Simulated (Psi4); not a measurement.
# Si3H8 (trisilane): MP2/def2-TZVP (density fitting, density fitting for correlation, sweep point 2)

Wanted: the energy of Si3H8 (trisilane). 

The results are computed with Psi4 1.11.

**1. The system as given**

Si3H8: 11 atoms, total charge 0, spin state singlet. As SMILES, `[SiH3][SiH2][SiH3]`. Geometry: relaxed at PBE0-D4/def2-TZVP.

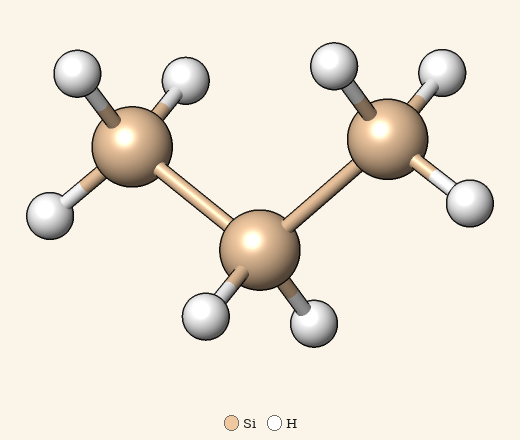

The structure, seen from a chosen angle (silicon light orange, hydrogen white).

**2. A single-point energy at MP2/def2-TZVP (density fitting, density fitting for correlation, sweep point 2)**

File input.dat:

```
memory 1600 MB

molecule geom {
  0 1
  Si    -2.44260330     2.58274539    -0.99261644
  Si    -0.87413061    -1.52557590    -0.55996365
  Si     3.08390075    -1.46340391     1.40359408
  H     -4.96213734     2.58461622    -2.23955222
  H     -0.66901974     4.12043443    -2.53992419
  H     -2.68821100     3.77962232     1.53944649
  H     -0.64893195    -2.72150798    -3.09945320
  H     -2.66523193    -3.06286810     0.97583567
  H      2.86473032    -0.29279417     3.95034018
  H      4.88271216     0.06005550    -0.12859586
  H      4.11886596    -4.06132380     1.69087024
  units bohr
  symmetry c1
}

set {
  basis           def2-TZVP
  reference       rhf
  puream          true
  scf_type        df
  num_frozen_docc 3
}

energy("mp2")
```

The run is started by

```bash
$ psi4 -i input.dat -o output.dat -n 1
```

output.dat:

```text
[...]
  Running in c1 symmetry.
[...]
  Nuclear repulsion =  193.117837226625369
[...]
  Multiplicity = 1
[...]
  Nalpha       = 25
  Nbeta        = 25
[...]
    Number of basis functions: 159
[...]
   @DF-RHF iter   1:  -871.39648355254963   -7.16810e-01   1.88178e-03 ADIIS/DIIS
[...]
   @DF-RHF iter  10:  -871.47220476186021   -7.50333e-12   3.53213e-09 DIIS
[...]
    Orbital Energies [Eh]
    ---------------------
    Doubly Occupied:
       1A    -68.770774     2A    -68.770773     3A    -68.766632
       4A     -6.122245     5A     -6.122243     6A     -6.119223
       7A     -4.228329     8A     -4.228298     9A     -4.228233
      10A     -4.228233    11A     -4.228204    12A     -4.228201
      13A     -4.225063    14A     -4.225059    15A     -4.225037
      16A     -0.770323    17A     -0.715635    18A     -0.653069
      19A     -0.508239    20A     -0.494817    21A     -0.484919
      22A     -0.484059    23A     -0.469772    24A     -0.424217
      25A     -0.385677
[...]
  @DF-RHF Final Energy:  -871.47220476186021
   => Energetics <=
    Nuclear Repulsion Energy =            193.1178372266253689
    One-Electron Energy =               -1592.9655369902088751
    Two-Electron Energy =                 528.3754950017232659
    Total Energy =                       -871.4722047618602119
[...]
 Multipole Moments:
 ------------------------------------------------------------------------------------
     Multipole            Electronic (a.u.)      Nuclear  (a.u.)        Total (a.u.)
 ------------------------------------------------------------------------------------
 L = 1.  Multiply by 2.5417464519 to convert [e a0] to [Debye]
 Dipole X            :         -0.4088735            0.3860525           -0.0228210
 Dipole Y            :         -0.7134098            0.6736078           -0.0398020
 Dipole Z            :         -0.2616169            0.2470364           -0.0145806
 Magnitude           :                                                    0.0481413
[...]
```

Run time: 5.1 s. Hardware: 1 thread of Intel Xeon at 2.70GHz, shared host; peak memory 0.31 GiB.

**3. What came out**

At MP2/def2-TZVP (density fitting, density fitting for correlation, sweep point 2), 3 core orbitals frozen:

| quantity | value |
| --- | --- |
| total energy | -872.14020 Eh |
| HOMO energy (Hartree–Fock orbitals) | -10.49 eV |
| LUMO energy (Hartree–Fock orbitals) | 2.91 eV |
| HOMO–LUMO gap (Hartree–Fock orbitals) | 13.41 eV |
| correlation energy (3 core orbitals frozen) | -668.0 mEh |
